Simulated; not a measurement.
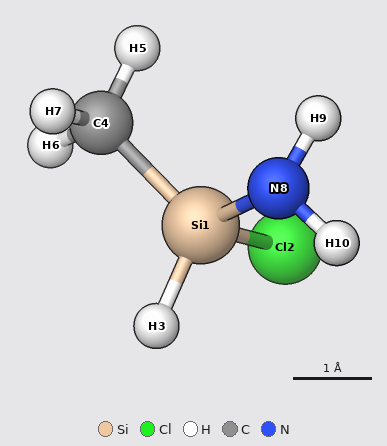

**Figure 1.** The structure as given in the input (ball-and-stick view, seen at a tilt; atoms are numbered from 1 in the order of the input).

# CH6ClNSi: molecular dynamics (part 1 of 6)

CH6ClNSi, computed with RKS PBE/STO-3G.

One setting was made poor on purpose. It belongs to a series of runs on one base structure; here: dynamics from the start. Figures and captions count atoms from 1; the log counts them from 0 in places.

Log:
```
Engine: dft, aarch64-unknown-linux-gnu
Functional definition: PBE
  parameter kappa = 0.804
  parameter beta = 0.06672455060314922
  exchange = pbe_x(kappa = kappa, mu = beta*pi^2/3)
  correlation = pbe_c(beta = beta)
458 factors; integrals over basis functions are off by at most 1.2e-5 eV
mean field evaluation 1: about -22750.6862 eV, gradient 2.9e1 eV
mean field evaluation 2: about -22747.1710 eV, gradient 4.6e1 eV
mean field evaluation 4: about -22753.6683 eV, gradient 1.9e0 eV
mean field evaluation 8: about -22753.6093 eV, gradient 1.1e-1 eV
mean field -22753.60929295 eV, -836.1797185655 hartree, gradient 7.1e-6 eV, S^2 0.000000; 0 other end points of the search recorded, 0 dependent functions left out
the calculation of the forces begins
reference -22753.60931725 eV, -836.1797194585 hartree; 25, 25 occupied and 9, 9 virtual orbitals, 458 factors
md step     0: t =     0.00 fs  T =   300.0 K  F+E_penalty+E_count = -22753.60929295 eV  E_kin = 0.310224 eV  conserved = -22753.29906895 eV  (23 SCF iters)
these checks for a lower state are left out or cut short: starts, cluster_reference, orbital_swaps, neighbouring_geometries, increment
458 factors; integrals over basis functions are off by at most 1.2e-5 eV
mean field evaluation 16: about -22753.6411 eV, gradient 1.0e0 eV
mean field -22753.57198000 eV, -836.1783473398 hartree, gradient 1.5e-5 eV, S^2 0.000000; 0 other end points of the search recorded, 0 dependent functions left out
the calculation of the forces begins
reference -22753.57200423 eV, -836.1783482303 hartree; 25, 25 occupied and 9, 9 virtual orbitals, 458 factors
md step     1: t =     1.00 fs  T =   267.6 K  F+E_penalty+E_count = -22753.57198000 eV  E_kin = 0.276732 eV  conserved = -22753.29609455 eV  (24 SCF iters)
[... from here on the SCF iterations and repeated set-up lines of each step are left out, up to the last step ...]
md step     2: t =     2.00 fs  T =   210.9 K  F+E_penalty+E_count = -22753.50194651 eV  E_kin = 0.218124 eV  conserved = -22753.29159267 eV  (24 SCF iters)
md step     3: t =     3.00 fs  T =   191.7 K  F+E_penalty+E_count = -22753.46290564 eV  E_kin = 0.198209 eV  conserved = -22753.29133353 eV  (24 SCF iters)
md step     4: t =     4.00 fs  T =   218.0 K  F+E_penalty+E_count = -22753.45799439 eV  E_kin = 0.225392 eV  conserved = -22753.29483358 eV  (24 SCF iters)
md step     5: t =     5.00 fs  T =   242.7 K  F+E_penalty+E_count = -22753.43032380 eV  E_kin = 0.250944 eV  conserved = -22753.29615818 eV  (24 SCF iters)
md step     6: t =     6.00 fs  T =   227.2 K  F+E_penalty+E_count = -22753.34185331 eV  E_kin = 0.234982 eV  conserved = -22753.29061540 eV  (25 SCF iters)
md step     7: t =     7.00 fs  T =   218.4 K  F+E_penalty+E_count = -22753.24977931 eV  E_kin = 0.225853 eV  conserved = -22753.28332760 eV  (26 SCF iters)
md step     8: t =     8.00 fs  T =   314.9 K  F+E_penalty+E_count = -22753.24891735 eV  E_kin = 0.325602 eV  conserved = -22753.28630766 eV  (26 SCF iters)
md step     9: t =     9.00 fs  T =   500.0 K  F+E_penalty+E_count = -22753.29874621 eV  E_kin = 0.517067 eV  conserved = -22753.29454544 eV  (24 SCF iters)
md step    10: t =    10.00 fs  T =   571.1 K  F+E_penalty+E_count = -22753.24454515 eV  E_kin = 0.590557 eV  conserved = -22753.29179627 eV  (24 SCF iters)
md step    11: t =    11.00 fs  T =   447.1 K  F+E_penalty+E_count = -22753.08090142 eV  E_kin = 0.462309 eV  conserved = -22753.27971220 eV  (25 SCF iters)
md step    12: t =    12.00 fs  T =   328.4 K  F+E_penalty+E_count = -22752.98149164 eV  E_kin = 0.339605 eV  conserved = -22753.27473167 eV  (25 SCF iters)
md step    13: t =    13.00 fs  T =   325.5 K  F+E_penalty+E_count = -22753.02168345 eV  E_kin = 0.336558 eV  conserved = -22753.28244651 eV  (26 SCF iters)
md step    14: t =    14.00 fs  T =   344.9 K  F+E_penalty+E_count = -22753.09397578 eV  E_kin = 0.356632 eV  conserved = -22753.29064093 eV  (25 SCF iters)
md step    15: t =    15.00 fs  T =   299.1 K  F+E_penalty+E_count = -22753.09601333 eV  E_kin = 0.309325 eV  conserved = -22753.28890421 eV  (25 SCF iters)
md step    16: t =    16.00 fs  T =   244.8 K  F+E_penalty+E_count = -22753.07592845 eV  E_kin = 0.253176 eV  conserved = -22753.28231529 eV  (26 SCF iters)
md step    17: t =    17.00 fs  T =   269.5 K  F+E_penalty+E_count = -22753.13434241 eV  E_kin = 0.278711 eV  conserved = -22753.28392591 eV  (25 SCF iters)
md step    18: t =    18.00 fs  T =   344.3 K  F+E_penalty+E_count = -22753.25133736 eV  E_kin = 0.356038 eV  conserved = -22753.29146311 eV  (24 SCF iters)
md step    19: t =    19.00 fs  T =   365.6 K  F+E_penalty+E_count = -22753.32469018 eV  E_kin = 0.378073 eV  conserved = -22753.29491384 eV  (25 SCF iters)
md step    20: t =    20.00 fs  T =   304.3 K  F+E_penalty+E_count = -22753.31733045 eV  E_kin = 0.314679 eV  conserved = -22753.29207482 eV  (25 SCF iters)
md step    21: t =    21.00 fs  T =   232.2 K  F+E_penalty+E_count = -22753.28705463 eV  E_kin = 0.240125 eV  conserved = -22753.28869824 eV  (25 SCF iters)
md step    22: t =    22.00 fs  T =   205.9 K  F+E_penalty+E_count = -22753.28963923 eV  E_kin = 0.212894 eV  conserved = -22753.29009000 eV  (25 SCF iters)
md step    23: t =    23.00 fs  T =   210.1 K  F+E_penalty+E_count = -22753.30975422 eV  E_kin = 0.217284 eV  conserved = -22753.29340831 eV  (26 SCF iters)
md step    24: t =    24.00 fs  T =   207.9 K  F+E_penalty+E_count = -22753.30517774 eV  E_kin = 0.214969 eV  conserved = -22753.29311208 eV  (26 SCF iters)
md step    25: t =    25.00 fs  T =   201.4 K  F+E_penalty+E_count = -22753.27911929 eV  E_kin = 0.208296 eV  conserved = -22753.29009936 eV  (25 SCF iters)
md step    26: t =    26.00 fs  T =   225.3 K  F+E_penalty+E_count = -22753.26979576 eV  E_kin = 0.233012 eV  conserved = -22753.28882055 eV  (25 SCF iters)
md step    27: t =    27.00 fs  T =   299.1 K  F+E_penalty+E_count = -22753.29303094 eV  E_kin = 0.309298 eV  conserved = -22753.28986998 eV  (25 SCF iters)
md step    28: t =    28.00 fs  T =   395.5 K  F+E_penalty+E_count = -22753.32398484 eV  E_kin = 0.408979 eV  conserved = -22753.29227013 eV  (25 SCF iters)
md step    29: t =    29.00 fs  T =   439.1 K  F+E_penalty+E_count = -22753.31116538 eV  E_kin = 0.454088 eV  conserved = -22753.29193991 eV  (25 SCF iters)
md step    30: t =    30.00 fs  T =   398.5 K  F+E_penalty+E_count = -22753.24733655 eV  E_kin = 0.412106 eV  conserved = -22753.28675895 eV  (25 SCF iters)
md step    31: t =    31.00 fs  T =   344.9 K  F+E_penalty+E_count = -22753.20312792 eV  E_kin = 0.356602 eV  conserved = -22753.28460499 eV  (25 SCF iters)
md step    32: t =    32.00 fs  T =   324.0 K  F+E_penalty+E_count = -22753.21077891 eV  E_kin = 0.335036 eV  conserved = -22753.28877656 eV  (25 SCF iters)
md step    33: t =    33.00 fs  T =   301.1 K  F+E_penalty+E_count = -22753.21861618 eV  E_kin = 0.311407 eV  conserved = -22753.29111526 eV  (25 SCF iters)
md step    34: t =    34.00 fs  T =   259.8 K  F+E_penalty+E_count = -22753.20012478 eV  E_kin = 0.268631 eV  conserved = -22753.28954723 eV  (26 SCF iters)
md step    35: t =    35.00 fs  T =   230.4 K  F+E_penalty+E_count = -22753.18358199 eV  E_kin = 0.238266 eV  conserved = -22753.28806349 eV  (26 SCF iters)
md step    36: t =    36.00 fs  T =   242.1 K  F+E_penalty+E_count = -22753.19771382 eV  E_kin = 0.250342 eV  conserved = -22753.28727130 eV  (25 SCF iters)
md step    37: t =    37.00 fs  T =   298.9 K  F+E_penalty+E_count = -22753.25152452 eV  E_kin = 0.309083 eV  conserved = -22753.29002917 eV  (25 SCF iters)
md step    38: t =    38.00 fs  T =   352.3 K  F+E_penalty+E_count = -22753.30143541 eV  E_kin = 0.364348 eV  conserved = -22753.29405186 eV  (22 SCF iters)
md step    39: t =    39.00 fs  T =   341.8 K  F+E_penalty+E_count = -22753.29009110 eV  E_kin = 0.353431 eV  conserved = -22753.29191993 eV  (25 SCF iters)
md step    40: t =    40.00 fs  T =   296.6 K  F+E_penalty+E_count = -22753.24903381 eV  E_kin = 0.306756 eV  conserved = -22753.28677504 eV  (25 SCF iters)
md step    41: t =    41.00 fs  T =   288.5 K  F+E_penalty+E_count = -22753.25157122 eV  E_kin = 0.298289 eV  conserved = -22753.28756277 eV  (24 SCF iters)
md step    42: t =    42.00 fs  T =   313.3 K  F+E_penalty+E_count = -22753.29014162 eV  E_kin = 0.324022 eV  conserved = -22753.29158671 eV  (24 SCF iters)
md step    43: t =    43.00 fs  T =   320.2 K  F+E_penalty+E_count = -22753.30983699 eV  E_kin = 0.331149 eV  conserved = -22753.29212537 eV  (24 SCF iters)
md step    44: t =    44.00 fs  T =   298.9 K  F+E_penalty+E_count = -22753.30178370 eV  E_kin = 0.309098 eV  conserved = -22753.29042414 eV  (24 SCF iters)
md step    45: t =    45.00 fs  T =   279.0 K  F+E_penalty+E_count = -22753.29421707 eV  E_kin = 0.288487 eV  conserved = -22753.28901793 eV  (25 SCF iters)
md step    46: t =    46.00 fs  T =   284.1 K  F+E_penalty+E_count = -22753.31045546 eV  E_kin = 0.293742 eV  conserved = -22753.28983660 eV  (24 SCF iters)
md step    47: t =    47.00 fs  T =   300.1 K  F+E_penalty+E_count = -22753.33788852 eV  E_kin = 0.310377 eV  conserved = -22753.29335366 eV  (25 SCF iters)
md step    48: t =    48.00 fs  T =   284.3 K  F+E_penalty+E_count = -22753.32910699 eV  E_kin = 0.294015 eV  conserved = -22753.29450446 eV  (25 SCF iters)
md step    49: t =    49.00 fs  T =   232.4 K  F+E_penalty+E_count = -22753.27317145 eV  E_kin = 0.240307 eV  conserved = -22753.29043838 eV  (26 SCF iters)
md step    50: t =    50.00 fs  T =   201.4 K  F+E_penalty+E_count = -22753.22875588 eV  E_kin = 0.208298 eV  conserved = -22753.28720779 eV  (24 SCF iters)
md step    51: t =    51.00 fs  T =   232.3 K  F+E_penalty+E_count = -22753.23889751 eV  E_kin = 0.240265 eV  conserved = -22753.29008036 eV  (26 SCF iters)
md step    52: t =    52.00 fs  T =   292.5 K  F+E_penalty+E_count = -22753.26135338 eV  E_kin = 0.302513 eV  conserved = -22753.29308958 eV  (25 SCF iters)
md step    53: t =    53.00 fs  T =   323.2 K  F+E_penalty+E_count = -22753.23788757 eV  E_kin = 0.334223 eV  conserved = -22753.29091173 eV  (25 SCF iters)
md step    54: t =    54.00 fs  T =   322.1 K  F+E_penalty+E_count = -22753.18001136 eV  E_kin = 0.333123 eV  conserved = -22753.28506017 eV  (26 SCF iters)
md step    55: t =    55.00 fs  T =   350.5 K  F+E_penalty+E_count = -22753.16079786 eV  E_kin = 0.362419 eV  conserved = -22753.28271074 eV  (25 SCF iters)
md step    56: t =    56.00 fs  T =   425.6 K  F+E_penalty+E_count = -22753.20779067 eV  E_kin = 0.440090 eV  conserved = -22753.28794825 eV  (24 SCF iters)
md step    57: t =    57.00 fs  T =   453.9 K  F+E_penalty+E_count = -22753.24117715 eV  E_kin = 0.469347 eV  conserved = -22753.29209870 eV  (25 SCF iters)
md step    58: t =    58.00 fs  T =   375.0 K  F+E_penalty+E_count = -22753.20055300 eV  E_kin = 0.387742 eV  conserved = -22753.28892889 eV  (26 SCF iters)
md step    59: t =    59.00 fs  T =   280.2 K  F+E_penalty+E_count = -22753.14930122 eV  E_kin = 0.289710 eV  conserved = -22753.28242024 eV  (25 SCF iters)
md step    60: t =    60.00 fs  T =   272.5 K  F+E_penalty+E_count = -22753.18620275 eV  E_kin = 0.281767 eV  conserved = -22753.28402268 eV  (25 SCF iters)
md step    61: t =    61.00 fs  T =   322.9 K  F+E_penalty+E_count = -22753.28864507 eV  E_kin = 0.333898 eV  conserved = -22753.29206118 eV  (26 SCF iters)
md step    62: t =    62.00 fs  T =   331.8 K  F+E_penalty+E_count = -22753.35212449 eV  E_kin = 0.343146 eV  conserved = -22753.29510519 eV  (26 SCF iters)
md step    63: t =    63.00 fs  T =   281.3 K  F+E_penalty+E_count = -22753.34974753 eV  E_kin = 0.290902 eV  conserved = -22753.29160563 eV  (25 SCF iters)
md step    64: t =    64.00 fs  T =   241.6 K  F+E_penalty+E_count = -22753.34794578 eV  E_kin = 0.249859 eV  conserved = -22753.28886723 eV  (24 SCF iters)
md step    65: t =    65.00 fs  T =   251.8 K  F+E_penalty+E_count = -22753.39110198 eV  E_kin = 0.260338 eV  conserved = -22753.29194512 eV  (25 SCF iters)
md step    66: t =    66.00 fs  T =   274.7 K  F+E_penalty+E_count = -22753.44074316 eV  E_kin = 0.284084 eV  conserved = -22753.29563739 eV  (25 SCF iters)
md step    67: t =    67.00 fs  T =   265.9 K  F+E_penalty+E_count = -22753.44830713 eV  E_kin = 0.274910 eV  conserved = -22753.29555960 eV  (25 SCF iters)
md step    68: t =    68.00 fs  T =   234.6 K  F+E_penalty+E_count = -22753.42097226 eV  E_kin = 0.242590 eV  conserved = -22753.29200105 eV  (26 SCF iters)
md step    69: t =    69.00 fs  T =   233.6 K  F+E_penalty+E_count = -22753.41418225 eV  E_kin = 0.241541 eV  conserved = -22753.28947506 eV  (26 SCF iters)
md step    70: t =    70.00 fs  T =   291.5 K  F+E_penalty+E_count = -22753.46201084 eV  E_kin = 0.301392 eV  conserved = -22753.29319953 eV  (26 SCF iters)
md step    71: t =    71.00 fs  T =   353.9 K  F+E_penalty+E_count = -22753.51015246 eV  E_kin = 0.365975 eV  conserved = -22753.29786620 eV  (26 SCF iters)
md step    72: t =    72.00 fs  T =   346.5 K  F+E_penalty+E_count = -22753.48867652 eV  E_kin = 0.358301 eV  conserved = -22753.29501420 eV  (26 SCF iters)
md step    73: t =    73.00 fs  T =   297.1 K  F+E_penalty+E_count = -22753.43272585 eV  E_kin = 0.307215 eV  conserved = -22753.28997354 eV  (26 SCF iters)
md step    74: t =    74.00 fs  T =   274.2 K  F+E_penalty+E_count = -22753.41108643 eV  E_kin = 0.283567 eV  conserved = -22753.29159726 eV  (26 SCF iters)
md step    75: t =    75.00 fs  T =   270.3 K  F+E_penalty+E_count = -22753.40537070 eV  E_kin = 0.279506 eV  conserved = -22753.29450238 eV  (23 SCF iters)
md step    76: t =    76.00 fs  T =   247.1 K  F+E_penalty+E_count = -22753.37066770 eV  E_kin = 0.255545 eV  conserved = -22753.29439586 eV  (26 SCF iters)
md step    77: t =    77.00 fs  T =   200.8 K  F+E_penalty+E_count = -22753.30180576 eV  E_kin = 0.207606 eV  conserved = -22753.29196577 eV  (26 SCF iters)
md step    78: t =    78.00 fs  T =   164.4 K  F+E_penalty+E_count = -22753.23123312 eV  E_kin = 0.169979 eV  conserved = -22753.28757448 eV  (26 SCF iters)
md step    79: t =    79.00 fs  T =   195.0 K  F+E_penalty+E_count = -22753.21624894 eV  E_kin = 0.201603 eV  conserved = -22753.28692457 eV  (26 SCF iters)
md step    80: t =    80.00 fs  T =   307.8 K  F+E_penalty+E_count = -22753.25753290 eV  E_kin = 0.318335 eV  conserved = -22753.29377258 eV  (26 SCF iters)
md step    81: t =    81.00 fs  T =   405.9 K  F+E_penalty+E_count = -22753.24064800 eV  E_kin = 0.419715 eV  conserved = -22753.29173517 eV  (25 SCF iters)
md step    82: t =    82.00 fs  T =   428.4 K  F+E_penalty+E_count = -22753.14460730 eV  E_kin = 0.443011 eV  conserved = -22753.27903735 eV  (24 SCF iters)
md step    83: t =    83.00 fs  T =   447.7 K  F+E_penalty+E_count = -22753.09911425 eV  E_kin = 0.462991 eV  conserved = -22753.28143890 eV  (26 SCF iters)
md step    84: t =    84.00 fs  T =   440.6 K  F+E_penalty+E_count = -22753.07565452 eV  E_kin = 0.455588 eV  conserved = -22753.28406699 eV  (24 SCF iters)
md step    85: t =    85.00 fs  T =   373.9 K  F+E_penalty+E_count = -22753.02709866 eV  E_kin = 0.386611 eV  conserved = -22753.27975135 eV  (26 SCF iters)
md step    86: t =    86.00 fs  T =   317.4 K  F+E_penalty+E_count = -22753.00951026 eV  E_kin = 0.328227 eV  conserved = -22753.27922415 eV  (26 SCF iters)
md step    87: t =    87.00 fs  T =   303.6 K  F+E_penalty+E_count = -22753.04101737 eV  E_kin = 0.313897 eV  conserved = -22753.28232787 eV  (26 SCF iters)
md step    88: t =    88.00 fs  T =   312.9 K  F+E_penalty+E_count = -22753.09545287 eV  E_kin = 0.323559 eV  conserved = -22753.28300375 eV  (26 SCF iters)
md step    89: t =    89.00 fs  T =   338.1 K  F+E_penalty+E_count = -22753.17419770 eV  E_kin = 0.349591 eV  conserved = -22753.28506745 eV  (26 SCF iters)
md step    90: t =    90.00 fs  T =   354.3 K  F+E_penalty+E_count = -22753.25956111 eV  E_kin = 0.366366 eV  conserved = -22753.28952663 eV  (26 SCF iters)
md step    91: t =    91.00 fs  T =   337.0 K  F+E_penalty+E_count = -22753.31822938 eV  E_kin = 0.348484 eV  conserved = -22753.28871710 eV  (25 SCF iters)
md step    92: t =    92.00 fs  T =   306.7 K  F+E_penalty+E_count = -22753.37075834 eV  E_kin = 0.317163 eV  conserved = -22753.29186884 eV  (26 SCF iters)
md step    93: t =    93.00 fs  T =   259.6 K  F+E_penalty+E_count = -22753.39599599 eV  E_kin = 0.268456 eV  conserved = -22753.29410444 eV  (22 SCF iters)
md step    94: t =    94.00 fs  T =   201.8 K  F+E_penalty+E_count = -22753.38516051 eV  E_kin = 0.208654 eV  conserved = -22753.29215913 eV  (25 SCF iters)
md step    95: t =    95.00 fs  T =   169.0 K  F+E_penalty+E_count = -22753.37749119 eV  E_kin = 0.174732 eV  conserved = -22753.29098788 eV  (25 SCF iters)
md step    96: t =    96.00 fs  T =   176.0 K  F+E_penalty+E_count = -22753.39474362 eV  E_kin = 0.181982 eV  conserved = -22753.29242369 eV  (25 SCF iters)
md step    97: t =    97.00 fs  T =   206.5 K  F+E_penalty+E_count = -22753.41967785 eV  E_kin = 0.213521 eV  conserved = -22753.29418205 eV  (26 SCF iters)
md step    98: t =    98.00 fs  T =   240.0 K  F+E_penalty+E_count = -22753.42795317 eV  E_kin = 0.248163 eV  conserved = -22753.29338573 eV  (26 SCF iters)
md step    99: t =    99.00 fs  T =   278.8 K  F+E_penalty+E_count = -22753.42467008 eV  E_kin = 0.288271 eV  conserved = -22753.29151157 eV  (26 SCF iters)
md step   100: t =   100.00 fs  T =   335.9 K  F+E_penalty+E_count = -22753.42925233 eV  E_kin = 0.347354 eV  conserved = -22753.29072145 eV  (25 SCF iters)
md step   101: t =   101.00 fs  T =   398.3 K  F+E_penalty+E_count = -22753.44176279 eV  E_kin = 0.411884 eV  conserved = -22753.29257061 eV  (24 SCF iters)
md step   102: t =   102.00 fs  T =   406.5 K  F+E_penalty+E_count = -22753.42070784 eV  E_kin = 0.420330 eV  conserved = -22753.29407698 eV  (25 SCF iters)
md step   103: t =   103.00 fs  T =   329.5 K  F+E_penalty+E_count = -22753.33612526 eV  E_kin = 0.340770 eV  conserved = -22753.29043041 eV  (25 SCF iters)
md step   104: t =   104.00 fs  T =   232.8 K  F+E_penalty+E_count = -22753.23726283 eV  E_kin = 0.240700 eV  conserved = -22753.28623712 eV  (25 SCF iters)
md step   105: t =   105.00 fs  T =   188.2 K  F+E_penalty+E_count = -22753.18521934 eV  E_kin = 0.194605 eV  conserved = -22753.28578431 eV  (25 SCF iters)
md step   106: t =   106.00 fs  T =   204.8 K  F+E_penalty+E_count = -22753.18458627 eV  E_kin = 0.211786 eV  conserved = -22753.28921466 eV  (24 SCF iters)
md step   107: t =   107.00 fs  T =   238.5 K  F+E_penalty+E_count = -22753.18175294 eV  E_kin = 0.246584 eV  conserved = -22753.29140804 eV  (26 SCF iters)
md step   108: t =   108.00 fs  T =   252.8 K  F+E_penalty+E_count = -22753.13483418 eV  E_kin = 0.261397 eV  conserved = -22753.28587805 eV  (26 SCF iters)
md step   109: t =   109.00 fs  T =   296.9 K  F+E_penalty+E_count = -22753.10182983 eV  E_kin = 0.306974 eV  conserved = -22753.27936688 eV  (26 SCF iters)
md step   110: t =   110.00 fs  T =   436.8 K  F+E_penalty+E_count = -22753.15754585 eV  E_kin = 0.451635 eV  conserved = -22753.28348199 eV  (25 SCF iters)
```

The PBE/STO-3G dynamics run behind this (10 atoms in its input) took 14 min of wall time on one thread of Arm Neoverse V1, with a peak memory of 0.083 GiB. Command: `dft run input.yaml --threads 1 --pin off --max-ram 2048MiB --backend cpu --events-out ev --progress --plain --runs-dir out`. The host was shared, and the program was a development build.
